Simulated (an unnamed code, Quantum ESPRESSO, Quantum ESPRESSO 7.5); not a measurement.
**honeycomb PbTe, layer by layer**

Wanted: polarisability and band edges of honeycomb PbTe, layer by layer.

Calculated with Quantum ESPRESSO 7.5; plane-wave DFT, vdW-DF-cx, GBRV ultrasoft pseudopotentials made under PBE (geometry by the unnamed code with PAW datasets; geometry under PBE and PBE-D3(BJ)).

## Step 1: The starting structure

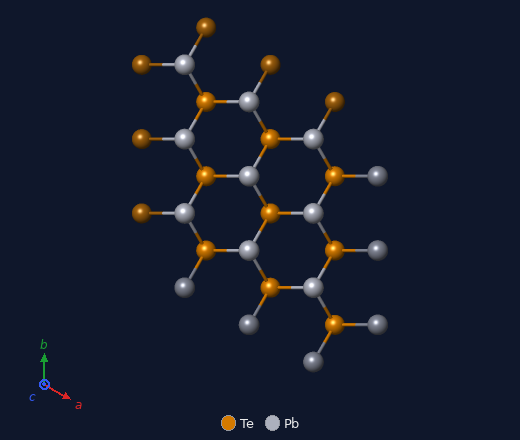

The starting structure, seen from above (tellurium orange, lead light grey). 3×3×1 cells are drawn. Some periodic images of atoms are drawn too.

The cell holds 2 atoms: 1 Te and 1 Pb. Cell: a = 4.290 Å, b = 4.290 Å, c = 18.700 Å, α = 90.0°, β = 90.0°, γ = 120.0°. It derives from PbTe. Vacuum lies along c.

This sheet is a model structure: its symmetry is held, and its stability is not tested here.

## Step 2: Geometry from the unnamed code, 1 layer

The geometry comes first, from a plane-wave PAW code, so that the later runs on this slab share one structure.

File input.yaml:

```yaml
crystal:
  lattice:
    - [4.29, 0.0, 0.0]
    - [-2.145, 3.7152489822, 0.0]
    - [0.0, 0.0, 18.7]
  atoms:
    - { symbol: Te, position: [0.6666666667, 0.3333333333, 0.4545454545] }
    - { symbol: Pb, position: [0.3333333333, 0.6666666667, 0.5454545455] }
kpoints:
  mp_grid: { grid: [6, 6, 1] }
hamiltonian:
  xc: pbe
scf:
  occupations: { method: fermi_dirac, width: 0.05 }
  convergence: { dr2_threshold: 1.0e-08 }
efield:
  axis: 3
  dipole_correction: true
  ramp_position: 0.97
  ramp_width: 0.04
relax:
  f_tol: 0.01
  cell: { fix: [c, alpha, beta] }
output:
  write_potential: true
  write_density: true
  volumetric_format: npy
```

Started as:

```
$ dft run input.yaml --threads 4 --pin off --max-ram 8192MiB --backend cpu --events-out ev --progress --plain --runs-dir out
```

Numbers of over 12 decimals in the logs are rounded to 6 here.

The log of the run:

```text
Warning: relax.cell: scf.convergence.dr2_threshold = 1e-8 eV is looser than the 2e-10 eV advised for a relaxation that steers and ends on the stress (1e-10 eV for each atom of the cell: 2). What an SCF threshold leaves in a stress goes as its square root, and in the free energy as the threshold itself, and one threshold admits the most on a small cell: [figures from the program's tests cut] Set scf.convergence.dr2_threshold to 2e-10 eV or tighter. The threshold is an SCF's pass mark: one that does not reach it within its budget of iterations ends unconverged, or closes short of it on a stop that the run arms, and scf.convergence.dr2_threshold's page says what that costs each kind of run
Engine: dft, aarch64-unknown-linux-gnu
Pseudopotentials: kind: paw
Pseudopotential: Te, paw, valence charge 16, recommended cutoff 420 eV (normal), Te.paw
Pseudopotential: Pb, paw, valence charge 14, recommended cutoff 420 eV (normal), Pb.paw
Functional definition: PBE
  parameter kappa = 0.804
  parameter beta = 0.066725
  exchange = pbe_x(kappa = kappa, mu = beta*pi^2/3)
  correlation = pbe_c(beta = beta)
Crystal: 2 atoms, lattice volume = 298.048 Å³
Basis set: ecut = 420 eV, 5829 PW (Γ), exchange–correlation on 60×60×250 points (8 copies of the dense FFT grid, shifted against one another)
Bands: 19, of which v1, the nominal top of the filled ones, is band 15 counted from 1 (14 counted from 0)
Symmetry: 6 space group operations
Space group: P3m1 (ITA 156), of the structure as read, at distance tolerance 6.7e-5 Å
k-points: 7 of 36 (time reversal used)
Non-local potential: Te, projectors of the file, l = 0: 2, l = 1: 2, l = 2: 2, l = 3: 2
Non-local potential: Pb, projectors of the file, l = 0: 2, l = 1: 2, l = 2: 2, l = 3: 2
PAW form: soft (Blöchl's): semilocal exchange-correlation on the pseudo side does not see the compensation charge
PAW one-centre angular grid: Te, 590 points (default); XC on 64 Gauss nodes
PAW one-centre angular grid: Pb, 590 points (default); XC on 64 Gauss nodes
Initial density: superposition of atomic densities (neutral atoms: chi_scale 0, normalization atom), corrected by the library's trained network
Initial wavefunctions: pseudopotential atomic-orbital guess
Functional: x = pbe(κ = 0.804, μ = 0.219515), c = pbe(β = 0.066725)
SCF iter   1: F=—  HF=-18886.764940 eV  |F-HF|=—  |Δ(HF+E_count)|=         —  Δρ=9.03e-4  dr2=6.73e-3  ethr=1.77e-3  p=0.113 e·Å  D=6.85e-2 V/Å  ΔV_dip=-1.28 eV  dr2_dipole=3.20e-4  V_vac-E_F(+/−)=3.45/4.73 eV  ⟨swp⟩=8.9  Hψ=818  notcnv=0
efield: sawtooth ramp at fractional position 0.9700 (set: `efield.ramp_position`, or a place that a band, a saddle search or an elastic batch's reference lends), width 0.0400; the density the first Hamiltonian is built on has a dipole p = 0.113 e·Å; the dipole correction subtracts the counter field D = 6.85e-2 V/Å, which shifts the + side's vacuum level by -1.28 eV against the − side's; the planar-averaged density in the ramp window peaks in size at 1.3e-6 e/Å³
preconditioner: auto → Resta (q_TF=auto, 1.861 Å⁻¹)  ε∞=1.5  [insulator: Δε(μ)=1.633 eV  Ē_g=13.975 eV  σ=0.050 eV  W_gap=1.00  n_scr=40 (ndim 8)  ℏωp=9.6 eV  f_vac=0.695  D(μ)=0.00/eV (n_scr^D=0)  ε∞_Penn≈1.5  vacuum switching on, ρ_ref=1.4e-2 e/Å³]
SCF iter   2: F=—  HF=-18886.766420 eV  |F-HF|=—  |Δ(HF+E_count)|=   1.48e-3  Δρ=7.21e-4  dr2=1.22e-2  ethr=2.24e-5  p=0.102 e·Å  D=6.19e-2 V/Å  ΔV_dip=-1.16 eV  dr2_dipole=3.30e-3  V_vac-E_F(+/−)=3.51/4.67 eV  ⟨swp⟩=2.7  Hψ=294  notcnv=0
SCF iter   3: F=—  HF=-18886.765411 eV  |F-HF|=—  |Δ(HF+E_count)|=   1.01e-3  Δρ=4.20e-4  dr2=2.96e-3  ethr=2.24e-5  p=0.120 e·Å  D=7.27e-2 V/Å  ΔV_dip=-1.36 eV  dr2_dipole=5.13e-4  V_vac-E_F(+/−)=3.40/4.76 eV  ⟨swp⟩=2.7  Hψ=198  notcnv=0
SCF iter   4: F=—  HF=-18886.765645 eV  |F-HF|=—  |Δ(HF+E_count)|=   2.35e-4  Δρ=1.58e-4  dr2=2.05e-4  ethr=9.86e-6  p=0.117 e·Å  D=7.13e-2 V/Å  ΔV_dip=-1.33 eV  dr2_dipole=1.85e-5  V_vac-E_F(+/−)=3.42/4.76 eV  ⟨swp⟩=2.0  Hψ=169  notcnv=0
SCF iter   5: F=—  HF=-18886.765798 eV  |F-HF|=—  |Δ(HF+E_count)|=   1.53e-4  Δρ=6.31e-5  dr2=1.99e-5  ethr=6.82e-7  p=0.118 e·Å  D=7.15e-2 V/Å  ΔV_dip=-1.34 eV  dr2_dipole=1.46e-6  V_vac-E_F(+/−)=3.43/4.76 eV  ⟨swp⟩=2.0  Hψ=178  notcnv=0
SCF iter   6: F=—  HF=-18886.765811 eV  |F-HF|=—  |Δ(HF+E_count)|=   1.29e-5  Δρ=1.06e-5  dr2=4.63e-7  ethr=6.64e-8  p=0.118 e·Å  D=7.14e-2 V/Å  ΔV_dip=-1.34 eV  dr2_dipole=2.29e-11  V_vac-E_F(+/−)=3.43/4.77 eV  ⟨swp⟩=3.0  Hψ=250  notcnv=0
SCF iter   7: F=—  HF=-18886.765709 eV  |F-HF|=—  |Δ(HF+E_count)|=   1.03e-4  Δρ=2.23e-6  dr2=1.74e-8  ethr=1.54e-9  p=0.118 e·Å  D=7.15e-2 V/Å  ΔV_dip=-1.34 eV  dr2_dipole=7.55e-11  V_vac-E_F(+/−)=3.43/4.77 eV  ⟨swp⟩=2.0  Hψ=238  notcnv=0
SCF iter   8: F=-18886.765709 eV  HF=-18886.765709 eV  |F-HF|=4.18e-10  |Δ(HF+E_count)|=   2.03e-8  Δρ=5.66e-7  dr2=1.22e-9  ethr=3.33e-11  p=0.118 e·Å  D=7.15e-2 V/Å  ΔV_dip=-1.34 eV  dr2_dipole=1.06e-11  V_vac-E_F(+/−)=3.43/4.77 eV  ⟨swp⟩=9.0  Hψ=818  notcnv=0
SCF 1 converged in 8 iterations: F = -18886.765709 eV  dr2 = 1.22e-9
  greatest PAW one-centre occupation: 0.998 electrons in one spin orbital (limit 2), on the Te atom at site 0 (counted from 0), in its partial waves of l = 2
relax step   1: F+E_penalty+E_count = -18886.76570881 eV  Δ(F+E_penalty+E_count) = +0.000e0 eV  max|allowed force component| = 2.840e-2 eV/Å  Δτ_max = 0.0000 Å  P = +0.107 GPa  Ω = 298.048 Å³  fix = [c, alpha, beta]  reactions: c +0.026 GPa  (8 SCF iters, accepted)
Crystal: 2 atoms, lattice volume = 300.864 Å³
Basis set: ecut = 420 eV, 5853 PW (Γ), exchange–correlation on 60×60×250 points (8 copies of the dense FFT grid, shifted against one another)
Initial density: handed on by an earlier stage of this run
Initial wavefunctions: those handed on with the density
iter 1 solved again at ethr=9.18e-7 eV; its pass at ethr=3.10e-3 eV (dr2=2.75e-4 eV) is discarded
SCF iter   1: F=—  HF=-18886.767623 eV  |F-HF|=—  |Δ(HF+E_count)|=         —  Δρ=1.26e-4  dr2=2.45e-4  ethr=9.18e-7  p=0.119 e·Å  D=7.15e-2 V/Å  ΔV_dip=-1.34 eV  dr2_dipole=6.30e-5  V_vac-E_F(+/−)=3.45/4.79 eV  ⟨swp⟩=3.3  Hψ=926  notcnv=0
[...]
SCF iter   4: F=—  HF=-18886.767984 eV  |F-HF|=—  |Δ(HF+E_count)|=   1.89e-5  Δρ=4.66e-5  dr2=5.43e-5  ethr=2.99e-7  p=0.126 e·Å  D=7.44e-2 V/Å  ΔV_dip=-1.39 eV  dr2_dipole=1.28e-5  V_vac-E_F(+/−)=3.51/4.90 eV  ⟨swp⟩=3.0  Hψ=206  notcnv=0
SCF iter   5: F=—  HF=-18886.767980 eV  |F-HF|=—  |Δ(HF+E_count)|=   3.71e-6  Δρ=1.46e-5  dr2=3.53e-6  ethr=1.81e-7  p=0.125 e·Å  D=7.40e-2 V/Å  ΔV_dip=-1.38 eV  dr2_dipole=7.99e-7  V_vac-E_F(+/−)=3.52/4.90 eV  ⟨swp⟩=1.4  Hψ=136  notcnv=0
SCF iter   6: F=—  HF=-18886.767871 eV  |F-HF|=—  |Δ(HF+E_count)|=   1.09e-4  Δρ=3.02e-6  dr2=8.00e-8  ethr=1.18e-8  p=0.125 e·Å  D=7.39e-2 V/Å  ΔV_dip=-1.38 eV  dr2_dipole=1.51e-8  V_vac-E_F(+/−)=3.52/4.90 eV  ⟨swp⟩=1.9  Hψ=142  notcnv=0
SCF iter   7: F=-18886.767871 eV  HF=-18886.767871 eV  |F-HF|=5.60e-10  |Δ(HF+E_count)|=   1.94e-8  Δρ=6.44e-7  dr2=1.17e-9  ethr=3.33e-11  p=0.125 e·Å  D=7.39e-2 V/Å  ΔV_dip=-1.38 eV  dr2_dipole=7.73e-11  V_vac-E_F(+/−)=3.52/4.90 eV  ⟨swp⟩=7.4  Hψ=880  notcnv=0
SCF 3 converged in 7 iterations: F = -18886.767871 eV  dr2 = 1.17e-9
relax step   3: F+E_penalty+E_count = -18886.76787054 eV  Δ(F+E_penalty+E_count) = -3.871e-4 eV  max|allowed force component| = 6.329e-2 eV/Å  Δτ_max = 0.0147 Å  P = +0.028 GPa  Ω = 305.895 Å³  energy of the carried Pulay correction = -2.405e-4 eV  fix = [c, alpha, beta]  reactions: c +0.055 GPa  (7 SCF iters, accepted)
[...]
relax step   4: F+E_penalty+E_count = -18886.76827609 eV  Δ(F+E_penalty+E_count) = -4.055e-4 eV  max|allowed force component| = 8.006e-3 eV/Å  Δτ_max = 0.0071 Å  P = -0.008 GPa  Ω = 305.017 Å³  energy of the carried Pulay correction = -2.140e-4 eV  fix = [c, alpha, beta]  reactions: c -0.007 GPa  (6 SCF iters, accepted)
Initial wavefunctions: pseudopotential atomic-orbital guess (no wavefunctions were taken with the density)
iter 1 solved again at ethr=5.07e-7 eV; its pass at ethr=3.10e-3 eV (dr2=1.52e-4 eV) is discarded
SCF iter   1: F=—  HF=-18886.766657 eV  |F-HF|=—  |Δ(HF+E_count)|=         —  Δρ=7.43e-5  dr2=5.06e-7  ethr=5.07e-7  p=0.125 e·Å  D=7.41e-2 V/Å  ΔV_dip=-1.39 eV  dr2_dipole=2.39e-9  V_vac-E_F(+/−)=3.49/4.88 eV  ⟨swp⟩=3.7  Hψ=1170  notcnv=0
efield: sawtooth ramp at fractional position 0.9700 (set: `efield.ramp_position`, or a place that a band, a saddle search or an elastic batch's reference lends), width 0.0400; the density the first Hamiltonian is built on has a dipole p = 0.125 e·Å; the dipole correction subtracts the counter field D = 7.41e-2 V/Å, which shifts the + side's vacuum level by -1.39 eV against the − side's; the planar-averaged density in the ramp window peaks in size at 8.4e-7 e/Å³
preconditioner: auto → Resta (q_TF=auto, 1.854 Å⁻¹)  ε∞=1.5  [insulator: Δε(μ)=1.606 eV  Ē_g=13.879 eV  σ=0.050 eV  W_gap=1.00  n_scr=40 (ndim 8)  ℏωp=9.5 eV  f_vac=0.696  D(μ)=0.00/eV (n_scr^D=0)  ε∞_Penn≈1.5  vacuum switching on, ρ_ref=1.4e-2 e/Å³]
SCF iter   2: F=—  HF=-18886.767879 eV  |F-HF|=—  |Δ(HF+E_count)|=   1.22e-3  Δρ=3.72e-5  dr2=1.45e-7  ethr=1.69e-9  p=0.125 e·Å  D=7.41e-2 V/Å  ΔV_dip=-1.39 eV  dr2_dipole=5.72e-9  V_vac-E_F(+/−)=3.49/4.88 eV  ⟨swp⟩=3.0  Hψ=280  notcnv=0
SCF iter   3: F=—  HF=-18886.768437 eV  |F-HF|=—  |Δ(HF+E_count)|=   5.58e-4  Δρ=9.84e-6  dr2=3.69e-7  ethr=4.84e-10  p=0.125 e·Å  D=7.41e-2 V/Å  ΔV_dip=-1.39 eV  dr2_dipole=8.10e-8  V_vac-E_F(+/−)=3.49/4.88 eV  ⟨swp⟩=3.3  Hψ=217  notcnv=0  recentre
SCF iter   4: F=—  HF=-18886.768474 eV  |F-HF|=—  |Δ(HF+E_count)|=   3.73e-5  Δρ=5.76e-6  dr2=6.45e-8  ethr=4.84e-10  p=0.125 e·Å  D=7.41e-2 V/Å  ΔV_dip=-1.39 eV  dr2_dipole=1.79e-8  V_vac-E_F(+/−)=3.49/4.87 eV  ⟨swp⟩=2.7  Hψ=190  notcnv=0
SCF iter   5: F=-18886.768505 eV  HF=-18886.768504 eV  |F-HF|=9.40e-7  |Δ(HF+E_count)|=   2.95e-5  Δρ=6.98e-7  dr2=8.55e-10  ethr=3.33e-11  p=0.125 e·Å  D=7.41e-2 V/Å  ΔV_dip=-1.39 eV  dr2_dipole=3.94e-11  V_vac-E_F(+/−)=3.49/4.87 eV  ⟨swp⟩=11.1  Hψ=941  notcnv=0
SCF 5 converged in 5 iterations: F = -18886.768505 eV  dr2 = 8.55e-10
relax step   5: F+E_penalty+E_count = -18886.76850462 eV  Δ(F+E_penalty+E_count) = -2.285e-4 eV  max|allowed force component| = 8.080e-3 eV/Å  Δτ_max = 0.0000 Å  P = -0.008 GPa  Ω = 305.017 Å³  fix = [c, alpha, beta]  reactions: c -0.007 GPa  stress off target by 8.79e-3 GPa on what of the cell is left free  SCF on the basis re-selected at this cell (its energy is not comparable with the rows above)  (5 SCF iters)
basis re-selected at this cell: Δ(F+E_penalty+E_count) = -2.285e-4 eV, ΔP = -0.000 GPa vs the last step (what re-selecting the basis moved, of the pressure what is left beyond the Pulay correction that the steps carried, after the strain that the cell walked since its last selection, with what the two solves' SCF thresholds leave and, on support functions, any second-order correction that the steps lacked; it is no m [...]
WARN: The output density's exchange-correlation potential varies sharply where the density is thin. Do not read a vacuum level from v_tot or v_xc, or from such a field of the output density. On a cell that repeats whose density bears no net charge and no dipole along the vacuum's axis use v_es (v_loc + v_h of the components); under efield.dipole_correction with no amplitude use v_es + v_field, which holds any externa [...]
SCF converged after 5 iterations
Free energy (F): -18886.768505 eV
Harris-Foulkes:  -18886.768504 eV  (|F-HF|=9.40e-7)
Internal energy: -18886.768505 eV  (E = F + TS)
E sigma→0 (E₀):  -18886.768505 eV
Entropy (-TS):   -0.000000 eV (-0.000 meV/atom)
Fermi energy:    -1.271768 eV
Dipole field:    D = 0.074106 V/Å  (p = 0.124915 e·Å, saw-weighted, corrected)
Work function:   Φ+ = 3.4890 eV   Φ− = 4.8747 eV
Levels:          The Fermi level and band energies are counted from a zero that moves with the ramp; work functions are not
--- Per-component energies (eV) ---
  E_band       = -622.261463
  E_kinetic    = 468.005805
  E_local      = -12983.058692  (includes V_loc(G=0)·N_el)
  E_nonlocal   = 39.595558
  E_hartree    = 6401.697505
  E_xc         = -343.890445
  E_vxc        = -234.884997  (∫ρ·V_xc dr)
  E_paw        = -15068.088539  (= ΣΔE_a)
  E_vpaw       = -715.033759  (= ΣTr[D̂ρ^β])
  E_aug_tail   = -0.000147  (compensation charges beyond the density's cutoff)
  E_efield     = 0.004628  (sawtooth field / dipole correction)
  E_vefield    = -0.281811  (∫n·V_field dr)
  E_ewald      = 2598.965821
  E_smearing   = -0.000000  (= −TS)
  E_closure    = 0.000000  (closes the sum)
  Σ components = -18886.768505   (vs F -18886.768505, Δ=0.00e0)
--- Forces (eV/Å), atoms counted from 1 ---
  atom   1  Te     0.00000000    -0.00000000     0.00807675
  atom   2  Pb     0.00000000     0.00000000    -0.00808410
  max |Σ_I F_I| component: 7.36e-6 eV/Å
--- Stress (GPa, compression-positive) ---
       -0.008791      -0.000000       0.000000
       -0.000000      -0.008791      -0.000000
        0.000000       0.000000      -0.007193
  P = ⅓ Tr σ = -0.0083 GPa (-0.083 kbar)
--- Band table (eV; the first three rows and the last of 7) ---
  k-point 0: bands = [... 11 lower, -8.5782, -2.3340, -2.0962, -2.0962, -0.4887, 1.5726, 1.5726, 2.0663]
  k-point 1: bands = [... 11 lower, -8.6534, -3.3302, -2.4267, -2.2498, -0.0059, 1.3236, 1.8220, 2.4179]
  k-point 2: bands = [... 11 lower, -9.0402, -4.2681, -2.9422, -2.6303, -0.2113, 1.4233, 1.9865, 3.1094]
  k-point 6: bands = [... 11 lower, -9.5697, -4.6182, -3.5822, -3.1928, 0.1485, 1.5583, 1.9249, 4.6914]
--- Relaxed structure (4 steps of the walk, 4 accepted, 1 SCFs on fresh bases) ---
  F+E_penalty+E_count = -18886.76850462 eV   max|allowed force component| = 8.080e-3 eV/Å   (the final SCF, on the basis selected at the relaxed cell)
  cell:  # Å, volume = 305.0165 Å³
    - [4.339859, 0, 0]
    - [-2.169929, 3.758428, 0]
    - [0, 0, 18.7]
  atoms:
    - { symbol: Te, position: [0.666667, 0.333333, 0.455020] }
    - { symbol: Pb, position: [0.333333, 0.666667, 0.544980] }
```

Wall time 4.6 s (4 threads of Arm Neoverse V2, shared host); peak memory 0.53 GiB.

The steps of the relaxation:

| step | energy less that of the first step (eV) | largest force component (eV/Å) | pressure (GPa) | volume (Å³) |
| --- | --- | --- | --- | --- |
| 1 | 0.0000 | 0.0284 | 0.11 | 298.05 |
| 2 | -0.0018 | 0.0166 | 0.04 | 300.86 |
| 3 | -0.0022 | 0.0633 | 0.03 | 305.90 |
| 4 | -0.0026 | 0.0080 | -0.01 | 305.02 |
| 5* | -0.0028 | 0.0081 | -0.01 | 305.02 |

Relaxation steps marked * repeat the geometry before them on a plane-wave basis chosen anew for their cell, so energy and pressure can jump there.

Forces are held to the 6 operations that the run works with; a distortion that breaks them can't arise in this run.

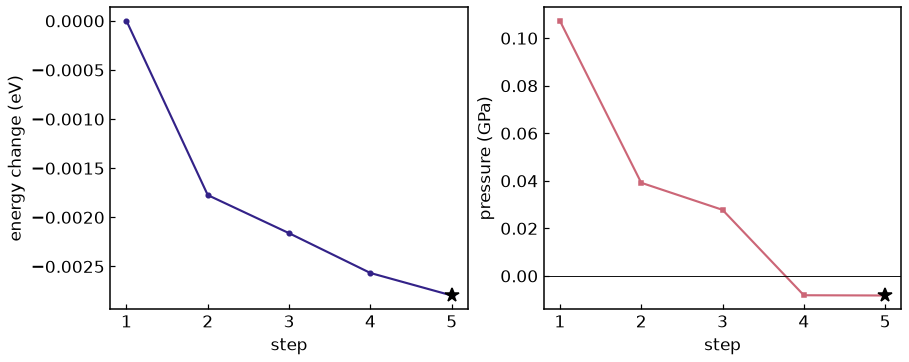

Energy and pressure along the relaxation. Stars mark steps on a basis chosen anew.

| cell as run | before | after | change |
| --- | --- | --- | --- |
| a (Å) | 4.290 | 4.340 | +1.2 % |
| b (Å) | 4.290 | 4.340 | +1.2 % |

Final coordinates:

```
Te Pb
1.0
     4.33986    0.00000    0.00000
    -2.16993    3.75843    0.00000
     0.00000    0.00000   18.70000
Te Pb
1 1
Direct
  0.66667 0.33333 0.45502
  0.33333 0.66667 0.54498
```

Read from the output:

```
free energy                                                      : -18886.7685 eV
Fermi energy                                                     : -1.272 eV
gap by band count                                                : 1.608 eV
symmetry operations                                              : 6
dipole along the normal                                          : 0.1249 e·Å
vacuum level at the upper face over a Fermi level inside the gap : 3.489 eV
vacuum level at the lower face over a Fermi level inside the gap : 4.875 eV
```

(Part 1 of 9 ends here.)

[Logs are printed without paths, hosts, clocks, repeated set-up lines and the standing remarks that a program may print on its own settings, such as how far it seeks lower states.]

[Hosts, paths, dates, database ids (printed as entryN), source tags and the programs' standing remarks are cut or masked in the printed files.]

[Maps of the electrostatic potential energy from the unnamed code leave out the sawtooth potential of an applied field or a dipole correction, so their vacuum need not be flat; planar profiles and work functions include it.]
